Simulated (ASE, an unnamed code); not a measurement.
# Pb(100)/Ir(100) interface (55 atoms): cheaper and dearer calculations compared, part 3 of 3

Aim: see how far forces and energy of Pb(100)/Ir(100) interface (55 atoms) move when the settings change, and what each change costs. A setting counts as converged where the r.m.s. difference of forces stays under 1 % of the r.m.s. force.

unnamed code; Kohn-Sham DFT, PBE, PAW (set soft_2), plane waves.

The cell: 16 Pb and 39 Ir. The host structure and its lattice constant were typed by rule, without a check against the phase diagram. Beside vacuum, support functions can miss their usual error bounds without a warning. The levels lack spin–orbit coupling.

So far. Step 6 (Γ point alone): Forces differ from the reference by 166 meV/Å r.m.s., 46 % of their size, far over a tolerance of 1 %; the energy by +41 meV/atom. The setting is coarser than the default on purpose. Step 7 (With scf.occupations.width = 0.3): Forces differ from the reference by 25 meV/Å r.m.s., 7.0 % of their size, far over a tolerance of 1 %; the energy by -1.0 meV/atom.

## Step 9: What the reference run shows (continued)

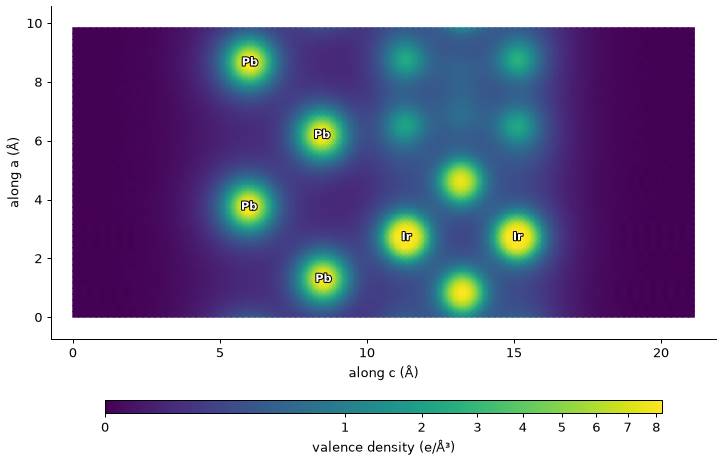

Valence density in the ca plane at fractional y = 0.004, with atoms of Pb and Ir within 0.2 Å of it. It is the smooth field of the valence electrons, not physical close to the nuclei. The map starts off the cell's origin, so that atoms lie inside it. The colour scale is stretched toward low values.

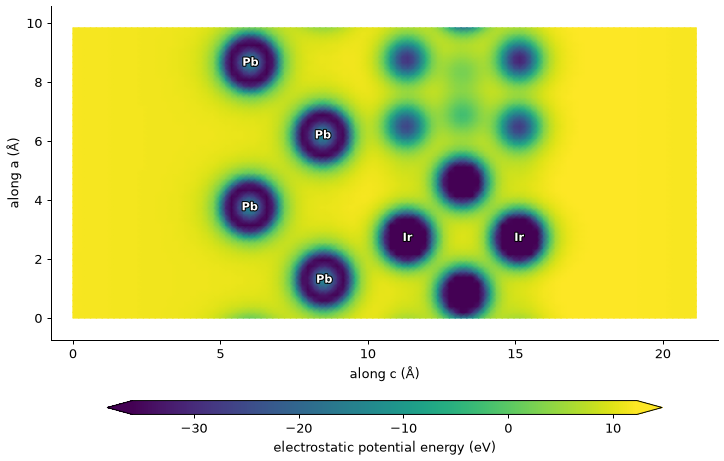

Electrostatic potential energy in the ca plane at fractional y = 0.004, with atoms of Pb and Ir within 0.2 Å of it. With pseudopotentials it is smooth inside the atoms' cores, unlike the true potential. The map starts off the cell's origin, so that atoms lie inside it.

Mean intrinsic-atomic-orbital charges: Ir +0.02, Pb -0.05 e. Among metals such projection charges depend strongly on the orbitals used and are no measure of ionicity. By these charges the region 'Ir' has given 0.72 e to 'Pb'; where the regions aren't neutral units, this includes their ionic charge. Within 0.4 eV of the Fermi level the largest share is Ir d (75 % of the projected weight). The potential slopes across the vacuum by 0.18 eV/Å: the slab bears a dipole, and with periodic images along the normal there is no flat vacuum level to read.

## Step 10: Local order

Bonds and neighbours are counted at the geometry of the runs.

Normalised to the volume that the atoms fill. g(r), total and by pair (bins of 0.2 Å):

```csv
r (Å),total,Ir-Ir,Ir-Pb,Pb-Pb
2.60,1.79,3.57,0.00,0.00
2.80,5.23,10.35,0.08,0.00
3.00,0.13,0.00,0.31,0.00
3.20,0.14,0.00,0.34,0.00
3.40,1.01,0.00,0.25,10.70
3.60,0.68,0.00,0.21,7.05
3.80,1.72,3.18,0.29,0.00
4.00,0.24,0.29,0.22,0.00
4.20,0.10,0.00,0.24,0.00
4.40,0.09,0.00,0.21,0.00
4.60,1.04,1.84,0.26,0.00
4.80,2.63,4.78,0.33,1.14
5.00,0.42,0.00,0.33,3.32
5.20,0.17,0.00,0.41,0.00
5.40,1.40,2.33,0.54,0.00
5.60,0.25,0.15,0.42,0.00
5.80,0.19,0.00,0.47,0.00
6.00,1.58,1.75,0.50,5.83
6.20,1.30,2.21,0.45,0.09
6.40,0.18,0.00,0.44,0.00
6.60,0.46,0.54,0.46,0.00
6.80,0.29,0.13,0.52,0.07
7.00,0.40,0.00,0.53,2.16
7.20,1.94,3.39,0.57,0.00
7.40,0.27,0.01,0.63,0.00
7.60,0.32,0.16,0.57,0.00
7.80,0.99,0.58,0.61,5.34
```

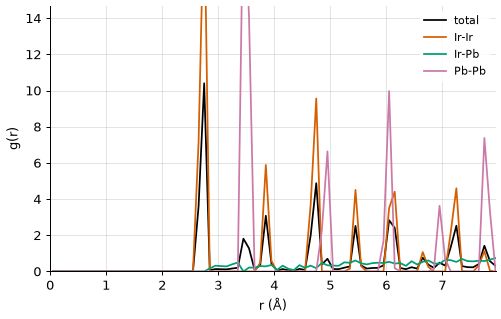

Pair distribution functions, with peaks cut at 14.

Local excerpt of 16 atoms (numbers count through the whole input) about Ir53, picked at random; x, y, z are measured from there.

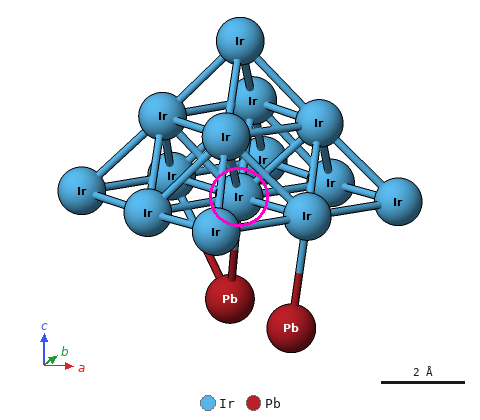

The atoms of the table, within 3.9 Å (arrows a, b, c point along x, y, z); some may hide others; the central atom is ringed.

```csv
atom,x,y,z,distance (Å),intrinsic-atomic-orbital charge (e),Fx,Fy,Fz (eV/Å)
Ir53,0.00,0.00,0.00,0.00,0.01,0.20,0.00,0.18
Ir54,-1.83,-0.36,1.93,2.69,0.11,-0.50,-0.21,-0.08
Ir39,1.93,0.36,1.89,2.72,0.10,-0.39,0.13,0.39
Ir50,1.53,2.26,-0.02,2.73,0.01,-0.07,0.07,0.35
Ir23,-2.28,1.52,0.01,2.74,0.01,0.40,0.02,0.18
Ir17,-1.51,-2.29,-0.01,2.74,0.00,0.09,0.13,0.27
Ir42,0.36,-1.92,1.93,2.75,0.10,0.56,0.51,0.03
Ir51,-0.34,1.92,1.94,2.75,0.11,-0.13,-0.46,-0.32
Ir41,2.30,-1.54,0.03,2.77,0.01,-0.33,0.15,-0.18
Pb2,-0.63,1.08,-2.80,3.07,-0.11,0.00,0.02,0.92
Pb8,1.85,-1.41,-2.80,3.64,-0.06,-0.19,0.05,0.39
Ir26,-3.77,-0.74,0.02,3.84,0.02,0.14,-0.20,-0.09
Ir55,0.01,0.04,3.85,3.85,-0.07,0.14,-0.39,-0.83
Ir44,0.78,-3.79,0.02,3.87,0.02,-0.18,0.01,-0.09
Ir47,-0.75,3.80,0.03,3.87,0.01,0.16,-0.17,0.01
Ir38,3.81,0.75,0.02,3.88,0.01,0.02,0.08,-0.10
```

## Step 11: Outcome

```json
{"free energy per atom": "-11926.3736 eV/atom", "r.m.s. force component": "0.3621 eV/Å", "wall time of the 6 DFT runs": "20 min"}
```

In words: Tightening the reference moves its forces by 0.25 % with a cutoff of 500 eV, within the tolerance. No finished run tests a denser k-mesh on its own, so convergence there is open, and in a cell without a clear gap sampling can be the largest error. Of the other numerical variants, support functions high (0.29 %) and support functions low (0.48 %) stay within 1 % of the reference; scf.occupations.width = 0.3 (7.0 %) and Γ point alone (46 %) lie over 1 %. Differences between support functions and plane waves include what basis error the plane-wave run still has.

41 levels are partly filled, by over 2 % (on the run's k-points), as in a metal.

What to keep in mind: The geometry was built by rule, was displaced at random and isn't relaxed at this level: its force components are 0.36 eV/Å r.m.s. The slab bears a dipole and has periodic images along its normal, so a spurious field crosses the vacuum.

Measured cost of this study's runs, whether or not they are used above (Ir39Pb16, 55 atoms), on shared hosts:

| program | run | level | k-mesh | cutoff | hardware | wall time |
| --- | --- | --- | --- | --- | --- | --- |
| ASE | building the cell | – | – | – | 1 thread of Intel Xeon at 2.80GHz (Skylake/Cascade Lake) | 2.2 s |
| unnamed code | SCF and DOS | PBE | 2×2×1 | 420 eV | 8 threads of Arm Neoverse V1 | 2.5 min |
| unnamed code | SCF | PBE, low-accuracy support functions | 2×2×1 | 420 eV | 8 threads of Arm Neoverse V1 | 95 s |
| unnamed code | SCF | PBE, high-accuracy support functions | 2×2×1 | 420 eV | 8 threads of Arm Neoverse V1 | 11 min |
| unnamed code | SCF and DOS | PBE | 2×2×1 | 500 eV | 8 threads of Arm Neoverse V1 | 2.8 min |
| unnamed code | SCF and DOS (altered settings) | PBE | 1×1×1 | 420 eV | 8 threads of Arm Neoverse V1 | 31 s |
| unnamed code | SCF and DOS (altered settings) | PBE | 2×2×1 | 420 eV | 8 threads of Arm Neoverse V1 | 2.2 min |

[Logs are printed without paths, hosts, clocks, repeated set-up lines and the standing remarks that a program may print on its own settings, such as how far it seeks lower states.]

[Hosts, paths, dates, database ids (printed as entryN), source tags and the programs' standing remarks are cut or masked in the printed files.]
